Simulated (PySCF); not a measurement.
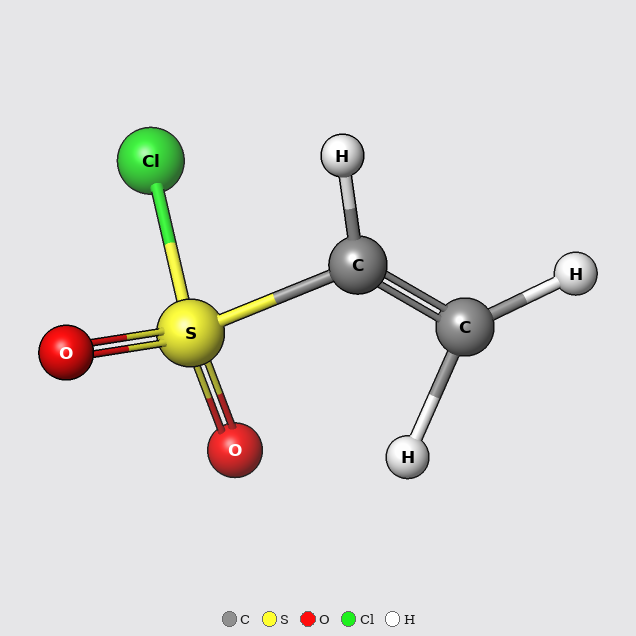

Geometry: a distorted geometry made from a computed GFN2-xTB structure, not a minimum. Level of theory: CAM-B3LYP/def2-SVPD, gas phase (PySCF 2.14.0). Excitations: vertical, linear response.

Computed properties:

The species is C₂H₃ClO₂S (`C=CS(=O)(=O)Cl`).
- dipole moment: 4.00 D
- HOMO energy (Kohn–Sham orbital): −10.03 eV
- LUMO energy (Kohn–Sham orbital): −1.57 eV
- HOMO–LUMO gap: 8.46 eV
- mean static polarisability: 69.1 bohr³
- lowest vertical singlet excitation: 4.88 eV
- its oscillator strength: 0.008
- brightest of the 5 lowest singlets: 6.21 eV
- its oscillator strength: 0.04

Run time: the TDDFT CAM-B3LYP/def2-SVPD run behind this (9 atoms in its input) needed 68 s on one thread (processor not recorded).
